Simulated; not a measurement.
System: MoSSe/MoSSe (bilayer of trigonal-prismatic sheets).

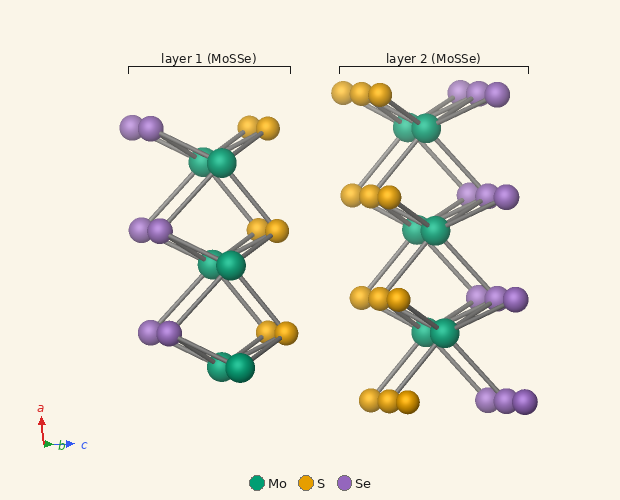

The structure (molybdenum teal, sulfur orange, selenium purple). Bonds to atoms that aren't drawn are left out. 3×2×1 cells are drawn. Some periodic images of atoms are drawn too.

The cell holds 6 atoms: 2 Mo, 2 S and 2 Se. Cell: a = 3.217 Å, b = 3.217 Å, c = 41.900 Å, α = 90.0°, β = 90.0°, γ = 120.0°. Regions: layer 1 (MoSSe), 3 atoms (1 Mo, 1 S and 1 Se); layer 2 (MoSSe), 3 atoms (1 Mo, 1 S and 1 Se). Vacuum lies along c.

```xyz
6
Lattice="3.2168 0.0000 0.0000 -1.6084 2.7858 0.0000 0.0000 0.0000 41.9000" Properties=species:S:1:pos:R:3
Mo    0.0000    1.8572   17.9961
S     1.6084    0.9286   19.5255
Se    1.6084    0.9286   16.2868
Mo    1.6084    0.9286   23.9050
S     0.0000    0.0000   22.3744
Se    0.0000    0.0000   25.6132
```

The structure was relaxed with PBE-D3(BJ). The runs that relaxed it are not among those shown.

Gaps computed with an electronic-structure code without a self-energy: PBE 0.83 eV and HSE06 1.34 eV.

Question: What gap should G0W0 on PBE give (6×6×1 mesh, 553 empty bands, screening to 75 eV, PAW set soft_1 files)?

About 1.29 eV: on its mesh the run moves the gap from 0.83 eV by +0.45 eV. Among the scalar-relativistic levels given, HSE06 is nearest (+0.05 eV). Bands and cutoff are finite, so the gap is not at the basis limit. The miss can reach some tenths of an eV and take either sign; the mesh is an error of its own. The mesh in the plane is coarse for a sheet; gap and any exciton binding can still move on denser ones. The many-body steps are scalar-relativistic: spin-orbit coupling is not in them.

Run times and hardware (MoSeS, 6 atoms, cutoff 420 eV), all on 4 threads of Intel Xeon Platinum 8375C at 2.90GHz (Ice Lake), shared host:

| run | level | k-mesh | empty bands | screening cutoff | frequencies | wall time |
| --- | --- | --- | --- | --- | --- | --- |
| SCF and bands | PBE | 9×9×1 | – | – | – | 19 s |
| G0W0 | PBE | 6×6×1 | 553 | 75 eV | contour deformation | 9.6 min |
| SCF and bands | HSE06 | 6×6×1 | – | – | – | 3.1 min |

[Paths, hosts, dates, memory and timing lines, banners, echoed tables and standing remarks are left out of the program output.]

[Logs are printed without paths, hosts, clocks, repeated set-up lines and the standing remarks that a program may print on its own settings, such as how far it seeks lower states.]

[Runs of the session that timed out or met a known fault of the program may be left out.]

[Cells called generated may have been cut or substituted from an entry of the Crystallography Open Database or the Materials Project.]

[Hosts, paths, dates, database ids (printed as entryN), source tags and the programs' standing remarks are cut or masked in the printed files.]
